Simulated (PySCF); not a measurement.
# CoH₆S₆ (-4): ligand-field states

Aim: compute the ligand-field states of CoH₆S₆ (-4).

Computed with PySCF 2.14.0 and routines of our own; the level stands in each step. Atoms count from 0.

## Step 1: The starting structure

13 atoms, charge -4, states of the metal's open shell are computed; geometry from: model geometry, bond lengths from ionic radii.

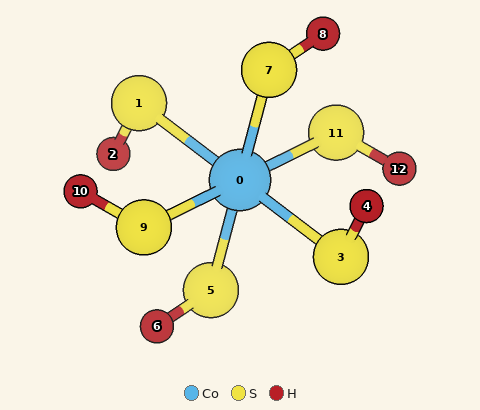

The starting geometry (cobalt blue, sulfur yellow, hydrogen red); sticks join atoms by distance alone.

## Step 2: Ligand-field states: state-averaged CASSCF in water

Job settings and geometry (Å):

```
{"job": {"kind": "lf", "basis": {"metal": "x2c-TZVPall", "ligand": "x2c-SVPall"}, "nevpt": true, "solvent": "water"}, "charge": -4, "metal": "Co", "open_shell": "d7"}
Co     0.000000     0.000000     0.000000
S      0.000000     0.000000     2.485000
H      1.320000     0.000000     2.735000
S      0.000000     0.000000    -2.485000
H     -1.320000     0.000000    -2.735000
S      2.485000     0.000000     0.000000
H      2.735000     1.320000     0.000000
S     -2.485000     0.000000     0.000000
H     -2.735000    -1.320000     0.000000
S      0.000000     2.485000     0.000000
H      0.000000     2.735000     1.320000
S     -0.000000    -2.485000     0.000000
H     -0.000000    -2.735000    -1.320000
```

Level: state-averaged CASSCF of the metal d shell, SC-NEVPT2 on the averaged canonical orbitals, state-interaction spin-orbit coupling.

The run is started by

```sh
OMP_NUM_THREADS=1 python lf_run.py task.json out
```

One launch serves the whole session: the jobs run in the order shown.

The log of the run:

```text
basis functions 186, electrons 133, active (7e, 5o)
stage 1: DIIS on the effective Fock matrix, level shift 0.30
cycle   1  E = -3772.4118338138  dE = -3.772e+03  max|g| = 5.107e+00
cycle   2  E = -3776.0167157082  dE = -3.605e+00  max|g| = 3.942e+00
cycle   3  E = -3772.4010460329  dE =  3.616e+00  max|g| = 5.076e+00
cycle   4  E = -3785.0156083805  dE = -1.261e+01  max|g| = 1.240e+00
cycle   5  E = -3786.1570103735  dE = -1.141e+00  max|g| = 2.498e-01
cycle   6  E = -3786.3408762272  dE = -1.839e-01  max|g| = 1.841e-01
cycle   7  E = -3786.3653851780  dE = -2.451e-02  max|g| = 9.373e-02
cycle   8  E = -3786.3573282324  dE =  8.057e-03  max|g| = 7.722e-02
cycle   9  E = -3786.3483358960  dE =  8.992e-03  max|g| = 1.265e-01
cycle  10  E = -3786.3375253606  dE =  1.081e-02  max|g| = 1.603e-01
cycle  11  E = -3786.3255405463  dE =  1.198e-02  max|g| = 1.381e-01
cycle  12  E = -3786.3067290152  dE =  1.881e-02  max|g| = 1.350e-01
cycle  13  E = -3786.2773971640  dE =  2.933e-02  max|g| = 1.837e-01
cycle  14  E = -3786.2387115656  dE =  3.869e-02  max|g| = 2.072e-01
cycle  15  E = -3786.1811428401  dE =  5.757e-02  max|g| = 2.216e-01
stage 2: quasi-Newton rotations from the point of smallest gradient
cycle  17  E = -3786.3777070787  dE = -2.038e-02  max|g| = 3.661e-02
cycle  18  E = -3786.4135736092  dE = -3.587e-02  max|g| = 9.926e-02
cycle  19  E = -3786.4903996049  dE = -7.683e-02  max|g| = 9.792e-02
cycle  21  E = -3786.5843985411  dE = -9.400e-02  max|g| = 4.242e-02
cycle  22  E = -3786.5888653591  dE = -4.467e-03  max|g| = 4.398e-02
cycle  23  E = -3786.5948096039  dE = -5.944e-03  max|g| = 1.218e-02
cycle  24  E = -3786.5949193215  dE = -1.097e-04  max|g| = 1.097e-02
cycle  25  E = -3786.5949802802  dE = -6.096e-05  max|g| = 1.175e-03
cycle  26  E = -3786.5949845350  dE = -4.255e-06  max|g| = 7.211e-04
cycle  27  E = -3786.5949850976  dE = -5.626e-07  max|g| = 2.509e-04
cycle  28  E = -3786.5949851859  dE = -8.826e-08  max|g| = 1.374e-04
cycle  29  E = -3786.5949851989  dE = -1.301e-08  max|g| = 5.864e-05
cycle  30  E = -3786.5949852019  dE = -3.070e-09  max|g| = 2.419e-05
cycle  31  E = -3786.5949852028  dE = -8.058e-10  max|g| = 1.946e-05
cycle  32  E = -3786.5949852029  dE = -1.678e-10  max|g| = 6.599e-06
converged average energy = -3786.5949852029

 mult deg   label        CASSCF/cm-1   NEVPT2/cm-1
   4   3   4T1g                1.1           1.1
   4   1   4Ag              5078.0        7655.1
   4   2   4Eg              5133.0        7713.8
   2   2   2Eg             14857.4       10239.8
   4   1   4Ag             11210.2       16531.8
   2   3   2T1g            19262.8       17809.1
   2   1   2Ag             19083.6       17814.7
   2   2   2Eg             19110.0       17853.7
   4   1   4Ag             21712.5       20858.6
   4   2   4Eg             21867.8       21052.8
   2   2   2Eg             24564.9       21479.4
   2   1   2Ag             24584.4       21508.6
   2   1   2Ag             22981.6       24204.5
   2   2   2Eg             26785.8       26362.0
   2   1   2Ag             26820.2       26439.1
   2   1   2Ag             27591.7       28159.0
   2   2   2Eg             27625.3       28167.6
   2   2   2Eg             29590.5       30365.7
   2   2   2Eg             32338.2       32987.4
   2   1   2Ag             32389.1       33018.2
   2   1   2Ag             32436.6       34217.1
   2   2   2Eg             32453.2       34275.6
   2   2   2Eg             32536.8       34427.9
   2   2   2Eg             44810.5       40690.6
   2   1   2Ag             44872.8       40774.0
   2   2   2Eg             45456.9       42587.2
   2   1   2Ag             45520.8       42711.0
   2   1   2Ag             46473.0       43606.3
   2   1   2Ag             69302.5       62593.8
   2   2   2Eg             69467.9       62822.0
   2   2   2Eg             69902.6       63289.8

spin-orbit levels / cm-1
      0.00  x2  4T1g 1.00
    347.79  x2  4T1g 0.99
    350.52  x2  4T1g 0.99
    918.60  x2  4T1g 0.99
    920.78  x2  4T1g 0.99
   1006.34  x2  4T1g 1.00
   8205.14  x2  4Ag 0.60 4Eg 0.39
   8241.59  x2  4Ag 0.63 4Eg 0.36
   8256.37  x2  4Eg 0.88 4Ag 0.11
   8346.03  x2  4Eg 0.63 4Ag 0.35
   8375.88  x2  4Eg 0.96
   8549.47  x2  4Eg 0.75 4Ag 0.25
  10884.53  x2  2Eg 0.99
  10891.54  x2  2Eg 0.99
  17134.63  x2  4Ag 0.93 2Ag 0.04
  17134.93  x2  4Ag 0.93 2Eg 0.05
  18078.72  x2  2T1g 0.58 2Ag 0.25 2Eg 0.12
  18083.03  x2  2T1g 0.61 2Eg 0.34 4Ag 0.04
  18648.27  x2  2Ag 0.43 2T1g 0.41 2Eg 0.13
  18661.54  x2  2Eg 0.59 2T1g 0.38
  18721.27  x2  2T1g 0.99
  18821.27  x2  2Eg 0.72 2Ag 0.27
  21017.14  x2  4Ag 0.50 2Eg 0.40 4Eg 0.09
  21091.34  x2  4Eg 0.45 2Ag 0.27 2Eg 0.16
  21311.87  x2  4Ag 0.68 4Eg 0.30
  21379.42  x2  4Eg 0.71 4Ag 0.26
  21439.96  x2  4Eg 1.00
  21704.52  x2  4Eg 0.57 2Eg 0.21 2Ag 0.12
  22652.23  x2  2Eg 0.56 4Ag 0.23 4Eg 0.20
  22684.93  x2  2Eg 0.46 4Eg 0.35 2Ag 0.10
```

Run time: 50 s. Hardware: 1 thread of Arm Neoverse N1, shared host; peak memory 0.53 GiB.

In short:

```
             quantity     value
spin-orbit constant ζ  508 cm⁻¹
```

Powder susceptibility:

```
T (K)  χT (cm³ K/mol)  μ(eff)
    2           1.853    3.85
    5           1.883    3.88
   10           1.934    3.93
   20           2.036    4.04
   30           2.138    4.13
   50           2.341    4.33
   75           2.591    4.55
  100           2.820    4.75
  150           3.167    5.03
  200           3.369    5.19
  250           3.475    5.27
  300           3.523    5.31
```

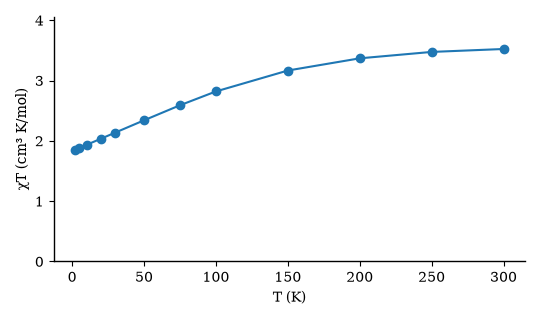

χT against temperature.

## Step 3: Ligand-field states: state-averaged CASSCF (bond length × 0.92) in water

Job settings and geometry (Å):

```
{"job": {"kind": "lf", "basis": {"metal": "x2c-TZVPall", "ligand": "x2c-SVPall"}, "nevpt": true, "solvent": "water", "reuse": true}, "charge": -4, "metal": "Co", "open_shell": "d7"}
Co     0.000000     0.000000     0.000000
S      0.000000     0.000000     2.286200
H      1.320000     0.000000     2.536200
S      0.000000     0.000000    -2.286200
H     -1.320000     0.000000    -2.536200
S      2.286200     0.000000     0.000000
H      2.536200     1.320000     0.000000
S     -2.286200     0.000000     0.000000
H     -2.536200    -1.320000     0.000000
S      0.000000     2.286200     0.000000
H      0.000000     2.536200     1.320000
S     -0.000000    -2.286200     0.000000
H     -0.000000    -2.536200    -1.320000
```

With the program's defaults for keys left out, this is: state-averaged CASSCF of the metal d shell, SC-NEVPT2 on the averaged canonical orbitals, state-interaction spin-orbit coupling.

The log of the run:

```text
basis functions 186, electrons 133, active (7e, 5o)
start from the orbitals of the previous structure
stage 1: DIIS on the effective Fock matrix, level shift 0.30
cycle   1  E = -3779.6631795018  dE = -3.780e+03  max|g| = 4.483e+00
cycle   2  E = -3785.5450852073  dE = -5.882e+00  max|g| = 6.653e-01
cycle   3  E = -3786.1348573320  dE = -5.898e-01  max|g| = 8.371e-01
cycle   4  E = -3786.3641834336  dE = -2.293e-01  max|g| = 1.090e-01
cycle   5  E = -3786.4197036588  dE = -5.552e-02  max|g| = 1.294e-01
cycle   6  E = -3786.4442364760  dE = -2.453e-02  max|g| = 4.299e-02
cycle   7  E = -3786.4275868768  dE =  1.665e-02  max|g| = 8.942e-02
cycle   8  E = -3786.3020902855  dE =  1.255e-01  max|g| = 2.269e-01
cycle   9  E = -3785.8912800570  dE =  4.108e-01  max|g| = 4.644e-01
cycle  10  E = -3785.3659629244  dE =  5.253e-01  max|g| = 7.476e-01
cycle  11  E = -3784.6060993866  dE =  7.599e-01  max|g| = 1.117e+00
cycle  12  E = -3784.3192860069  dE =  2.868e-01  max|g| = 1.284e+00
cycle  13  E = -3784.2473379692  dE =  7.195e-02  max|g| = 1.311e+00
cycle  14  E = -3784.2215603798  dE =  2.578e-02  max|g| = 1.282e+00
cycle  15  E = -3784.3297706047  dE = -1.082e-01  max|g| = 1.235e+00
stage 2: quasi-Newton rotations from the point of smallest gradient
cycle  17  E = -3786.4498335145  dE = -5.597e-03  max|g| = 8.551e-02
cycle  18  E = -3786.4528629726  dE = -3.029e-03  max|g| = 1.760e-02
cycle  19  E = -3786.4530080246  dE = -1.451e-04  max|g| = 1.781e-03
cycle  20  E = -3786.4530207062  dE = -1.268e-05  max|g| = 5.529e-04
cycle  21  E = -3786.4530227426  dE = -2.036e-06  max|g| = 2.682e-04
cycle  22  E = -3786.4530230900  dE = -3.474e-07  max|g| = 8.534e-05
cycle  23  E = -3786.4530231300  dE = -4.001e-08  max|g| = 2.395e-05
cycle  24  E = -3786.4530231347  dE = -4.643e-09  max|g| = 4.645e-06
converged average energy = -3786.4530231347

 mult deg   label        CASSCF/cm-1   NEVPT2/cm-1
   4   2   4Eg                 0.0           0.0
   4   1   4Ag               -29.0           4.8
   2   2   2Eg              9953.2        2660.8
   4   1   4Ag              8801.6       13443.3
   4   2   4Eg              8865.1       13511.8
   2   1   2Ag             18305.6       16538.6
   2   2   2Eg             18326.0       16557.0
   2   1   2Ag             18366.0       16671.2
   2   2   2Eg             18384.6       16699.4
   2   2   2Eg             23912.2       20790.0
   2   1   2Ag             23931.6       20817.2
   4   1   4Ag             24314.1       25338.5
   4   2   4Eg             24455.7       25525.4
   4   1   4Ag             19160.8       28419.0
   2   1   2Ag             26140.5       29409.0
   2   2   2Eg             28403.7       29636.4
   2   1   2Ag             28439.8       29734.8
   2   2   2Eg             30420.5       32961.3
   2   1   2Ag             30414.5       32965.8
   2   2   2Eg             32714.2       34989.1
   2   2   2Eg             36316.4       38990.3
   2   1   2Ag             36348.8       38995.8
   2   2   2Eg             45098.3       41268.5
   2   1   2Ag             45160.3       41366.0
   2   1   2Ag             37556.3       41400.3
   2   2   2Eg             37697.0       41660.2
   2   2   2Eg             38822.4       44956.3
   2   1   2Ag             48657.0       47626.4
   2   2   2Eg             48394.6       49259.8
   2   1   2Ag             48500.7       49425.8
   2   2   2Eg             71380.2       66624.5
   2   1   2Ag             71565.5       67985.2
   2   2   2Eg             71797.7       68252.9

spin-orbit levels / cm-1
      0.00  x2  4Eg 0.67 4Ag 0.33
    323.43  x2  4Eg 0.95 4Ag 0.04
    328.68  x2  4Ag 0.62 4Eg 0.37
    790.63  x2  4Eg 0.59 4Ag 0.35 2Eg 0.05
    791.03  x2  4Eg 0.66 4Ag 0.29 2Eg 0.05
    958.13  x2  4Eg 0.67 4Ag 0.33
   3399.33  x2  2Eg 0.94 4Eg 0.05
   3405.29  x2  2Eg 0.94 4Eg 0.03
  13929.56  x2  4Ag 0.69 4Eg 0.29
  13948.11  x2  4Ag 0.88 4Eg 0.09
  13980.58  x2  4Eg 0.93 4Ag 0.05
  14011.84  x2  4Eg 0.88 4Ag 0.09
  14033.71  x2  4Eg 0.96
  14256.14  x2  4Eg 0.75 4Ag 0.24
  16902.59  x2  2Ag 0.50 2Eg 0.26 2Ag 0.16
  16921.67  x2  2Eg 0.70 2Eg 0.26
  17435.09  x2  2Ag 0.48 2Eg 0.40 2Ag 0.08
  17458.43  x2  2Eg 0.68 2Eg 0.28
  17459.48  x2  2Ag 0.47 2Eg 0.32 2Eg 0.16
  17598.38  x2  2Eg 0.73 2Ag 0.25
  21147.94  x2  2Eg 0.97
  21162.92  x2  2Ag 0.62 2Eg 0.35
  21632.90  x2  2Eg 0.63 2Ag 0.36
  25760.63  x2  4Ag 0.72 4Eg 0.28
  25801.78  x2  4Ag 0.58 4Eg 0.42
  25886.48  x2  4Eg 0.99
  26294.13  x2  4Eg 0.57 4Ag 0.41
  26374.00  x2  4Eg 0.90 4Ag 0.07
  26515.62  x2  4Eg 0.79 4Ag 0.20
  28902.57  x2  4Ag 0.91 2Eg 0.09
```

Wall time 37 s (1 thread of Arm Neoverse N1, shared host); peak memory 0.58 GiB.

In short:

```
             quantity     value
spin-orbit constant ζ  498 cm⁻¹
```

Powder susceptibility:

```
T (K)  χT (cm³ K/mol)  μ(eff)
    2           1.764    3.76
   20           1.947    3.95
  100           2.718    4.66
  300           3.302    5.14
```

## Step 4: Ligand-field states: state-averaged CASSCF (bond length × 0.95) in water

Job settings and geometry (Å):

```
{"job": {"kind": "lf", "basis": {"metal": "x2c-TZVPall", "ligand": "x2c-SVPall"}, "nevpt": true, "solvent": "water", "reuse": true}, "charge": -4, "metal": "Co", "open_shell": "d7"}
Co     0.000000     0.000000     0.000000
S      0.000000     0.000000     2.360700
H      1.320000     0.000000     2.610700
S      0.000000     0.000000    -2.360700
H     -1.320000     0.000000    -2.610700
S      2.360700     0.000000     0.000000
H      2.610700     1.320000     0.000000
S     -2.360700     0.000000     0.000000
H     -2.610700    -1.320000     0.000000
S      0.000000     2.360700     0.000000
H      0.000000     2.610700     1.320000
S     -0.000000    -2.360700     0.000000
H     -0.000000    -2.610700    -1.320000
```

Level: state-averaged CASSCF of the metal d shell, SC-NEVPT2 on the averaged canonical orbitals, state-interaction spin-orbit coupling.

The log of the run:

```text
basis functions 186, electrons 133, active (7e, 5o)
start from the orbitals of the previous structure
stage 1: DIIS on the effective Fock matrix, level shift 0.30
cycle   1  E = -3785.0054354843  dE = -3.785e+03  max|g| = 2.369e+00
cycle   2  E = -3786.4310994874  dE = -1.426e+00  max|g| = 2.887e-01
cycle   3  E = -3786.4958542668  dE = -6.475e-02  max|g| = 6.651e-02
cycle   4  E = -3786.4608042192  dE =  3.505e-02  max|g| = 1.054e-01
cycle   5  E = -3786.4291066519  dE =  3.170e-02  max|g| = 1.506e-01
cycle   6  E = -3786.4281929641  dE =  9.137e-04  max|g| = 1.542e-01
cycle   7  E = -3786.4422817685  dE = -1.409e-02  max|g| = 1.254e-01
cycle   8  E = -3786.4652003801  dE = -2.292e-02  max|g| = 1.180e-01
cycle   9  E = -3786.4455450387  dE =  1.966e-02  max|g| = 1.521e-01
cycle  10  E = -3786.1865808641  dE =  2.590e-01  max|g| = 3.520e-01
cycle  11  E = -3785.5794936200  dE =  6.071e-01  max|g| = 6.501e-01
cycle  12  E = -3785.1263754788  dE =  4.531e-01  max|g| = 9.395e-01
cycle  13  E = -3784.8573661571  dE =  2.690e-01  max|g| = 1.055e+00
cycle  14  E = -3784.6638683503  dE =  1.935e-01  max|g| = 1.102e+00
cycle  15  E = -3784.4705751914  dE =  1.933e-01  max|g| = 1.153e+00
stage 2: quasi-Newton rotations from the point of smallest gradient
cycle  17  E = -3786.5153744187  dE = -1.952e-02  max|g| = 1.019e-01
cycle  18  E = -3786.5196764689  dE = -4.302e-03  max|g| = 6.291e-02
cycle  19  E = -3786.5212207232  dE = -1.544e-03  max|g| = 1.896e-03
cycle  20  E = -3786.5212396608  dE = -1.894e-05  max|g| = 1.084e-03
cycle  21  E = -3786.5212421158  dE = -2.455e-06  max|g| = 3.580e-04
cycle  22  E = -3786.5212422650  dE = -1.492e-07  max|g| = 3.889e-05
cycle  23  E = -3786.5212422764  dE = -1.139e-08  max|g| = 1.386e-05
cycle  24  E = -3786.5212422775  dE = -1.069e-09  max|g| = 4.618e-06
converged average energy = -3786.5212422775

 mult deg   label        CASSCF/cm-1   NEVPT2/cm-1
   4   2   4Eg                 0.0           0.0
   4   1   4Ag               -16.9          12.0
   2   2   2Eg             12187.7        6104.3
   4   1   4Ag              7126.2       10815.0
   4   2   4Eg              7185.7       10880.5
   2   2   2Eg             18788.2       17158.2
   2   3   2T2g            18772.7       17211.8
   2   1   2Ag             18752.7       17240.2
   2   2   2Eg             24249.4       21161.4
   2   1   2Ag             24269.4       21189.8
   4   1   4Ag             15597.8       23059.8
   4   1   4Ag             23127.7       23265.1
   4   2   4Eg             23275.2       23458.3
   2   1   2Ag             24717.5       27041.9
   2   2   2Eg             27655.8       28150.8
   2   1   2Ag             27690.3       28237.2
   2   2   2Eg             29142.3       30764.1
   2   1   2Ag             29126.4       30764.3
   2   2   2Eg             31349.4       32835.1
   2   2   2Eg             34582.9       36401.2
   2   1   2Ag             34624.6       36433.4
   2   1   2Ag             35382.4       38509.1
   2   2   2Eg             35502.9       38740.3
   2   2   2Eg             35900.6       40221.8
   2   2   2Eg             45034.8       41058.5
   2   1   2Ag             45096.2       41145.8
   2   1   2Ag             47678.0       45768.9
   2   2   2Eg             46886.0       45777.9
   2   1   2Ag             46974.5       45954.8
   2   1   2Ag             70406.8       65236.9
   2   2   2Eg             70538.5       65240.2
   2   2   2Eg             70757.0       65284.7

spin-orbit levels / cm-1
      0.00  x2  4Eg 0.67 4Ag 0.32
    337.85  x2  4Eg 0.94 4Ag 0.05
    347.46  x2  4Ag 0.60 4Eg 0.39
    884.43  x2  4Eg 0.60 4Ag 0.39
    884.69  x2  4Eg 0.71 4Ag 0.28
    980.19  x2  4Eg 0.66 4Ag 0.34
   6757.69  x2  2Eg 0.99
   6764.06  x2  2Eg 0.99
  11334.05  x2  4Ag 0.65 4Eg 0.34
  11365.40  x2  4Ag 0.69 4Eg 0.30
  11386.37  x2  4Eg 0.91 4Ag 0.08
  11461.35  x2  4Eg 0.69 4Ag 0.29
  11492.65  x2  4Eg 0.96
  11672.99  x2  4Eg 0.75 4Ag 0.24
  17420.93  x2  2Eg 0.69 2T2g 0.30
  17465.67  x2  2T2g 0.64 2Ag 0.27 2Eg 0.07
  17981.08  x2  2T2g 0.69 2Eg 0.30
  17989.00  x2  2Eg 0.54 2Ag 0.25 2T2g 0.20
  18078.94  x2  2T2g 0.57 2Eg 0.35 2Ag 0.07
  18142.17  x2  2T2g 0.57 2Ag 0.40
  21408.53  x2  2Eg 0.91 4Ag 0.05
  21427.21  x2  2Ag 0.58 2Eg 0.33 4Eg 0.07
  21966.44  x2  2Eg 0.61 2Ag 0.35
  23667.82  x2  4Ag 0.81 4Ag 0.12 4Eg 0.05
  23668.25  x2  4Ag 0.92 4Eg 0.04 4Ag 0.03
  23706.69  x2  4Ag 0.58 4Eg 0.25 4Ag 0.16
  23748.74  x2  4Ag 0.50 4Eg 0.43 4Ag 0.07
  23829.95  x2  4Eg 0.98
  24348.65  x2  4Eg 0.51 4Ag 0.41 2Eg 0.08
  24426.28  x2  4Eg 0.82 4Ag 0.10 2Eg 0.04
```

Wall time 38 s (1 thread of Arm Neoverse N1, shared host); peak memory 0.62 GiB.

From this job:

```csv
quantity,value
spin-orbit constant ζ,503 cm⁻¹
```

Powder susceptibility:

```csv
T (K),χT (cm³ K/mol),μ(eff)
2,1.798,3.79
20,1.978,3.98
100,2.744,4.68
300,3.397,5.21
```

(Part 1 of 3 ends here.)
